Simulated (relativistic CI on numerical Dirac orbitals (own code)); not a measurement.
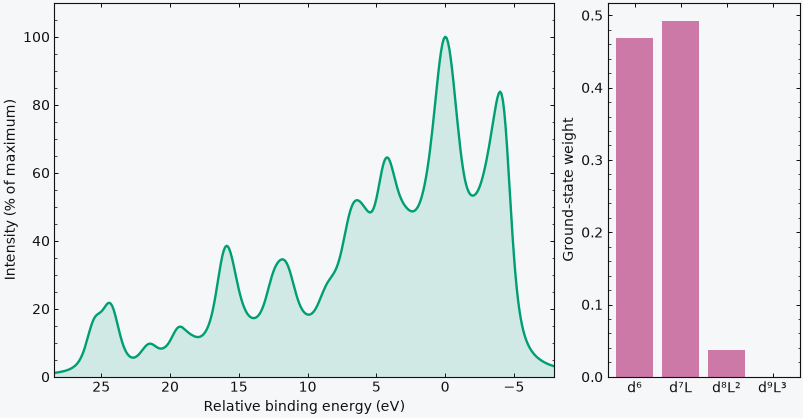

3p photoemission of nominal Fe²⁺ (d⁶) with Δ = −0.6, U_dd = 5.8, U_pd = 6.9, 10Dq = 0.5 (ligand 1), V(eg) = 1.35, V(t2g) = −0.68 eV, final-state hopping scaled by 1. Charge-transfer multiplet model of a cubic metal–ligand cluster, up to 3 ligand holes (L), atomic integrals computed for Dirac–Coulomb–Breit ions and scaled by 0.8, 300 K, Voigt broadening (Lorentzian 0.9 eV, Gaussian 0.8 eV). Energies are counted from the highest peak in the lower part of the range.

**What does the figure show?**

The main maxima lie at −4.0 eV (84), 0.0 eV (100), 4.2 eV (65), 6.4 eV (52), 11.8 eV (35), 15.9 eV (39), 19.3 eV (15), 21.4 eV (10) and 24.4 eV (22), heights in % of the largest. The ground state is 47 % d⁶, 49 % d⁷L and 4 % d⁸L², with 6.57 d electrons and S = 1.99.
